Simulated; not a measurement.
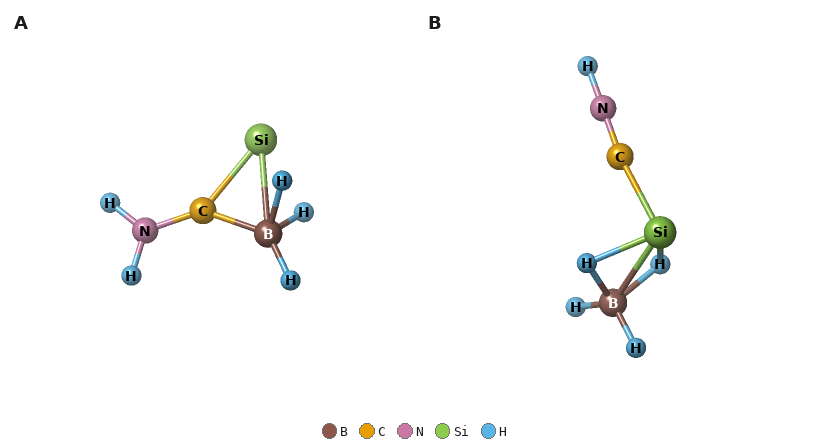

2 stationary structures of one formula. State: charge +1, singlet. Geometries: PBE0-D4/def2-TZVP. Electronic energies: RHF-CCSD(T) (frozen core)/def2-TZVPP, without zero-point energy. No frequency run is at hand to confirm each as a minimum. Each is one conformer, not always the lowest.

Rank them by energy, lowest first.

A is lowest; B lies 12.4 kcal/mol above it.

Give E(B) − E(A) in kcal/mol at these levels too: PBE0-D4/def2-TZVP; PBE0-D4/def2-TZVPP; B3LYP-D4/def2-TZVPP; r2SCAN-D4/def2-TZVPP; RHF-CCSD(T) (frozen core)/def2-TZVPP; ωB97M-V/def2-TZVPP; PBE-D4/def2-TZVPP.

```tsv
level	E(B) − E(A) (kcal/mol)
PBE0-D4/def2-TZVP	+21.7
PBE0-D4/def2-TZVPP	+22.0
B3LYP-D4/def2-TZVPP	+16.5
r2SCAN-D4/def2-TZVPP	+19.4
RHF-CCSD(T) (frozen core)/def2-TZVPP	+12.4
ωB97M-V/def2-TZVPP	+16.7
PBE-D4/def2-TZVPP	+20.8
```

Cost: 14 timed runs behind this (inputs of 9 atoms) took 1.9 to 46 s of wall time each (median 3.8 s), on 2 threads of Arm Neoverse V2. The hosts were shared with other jobs. The program was a development build.
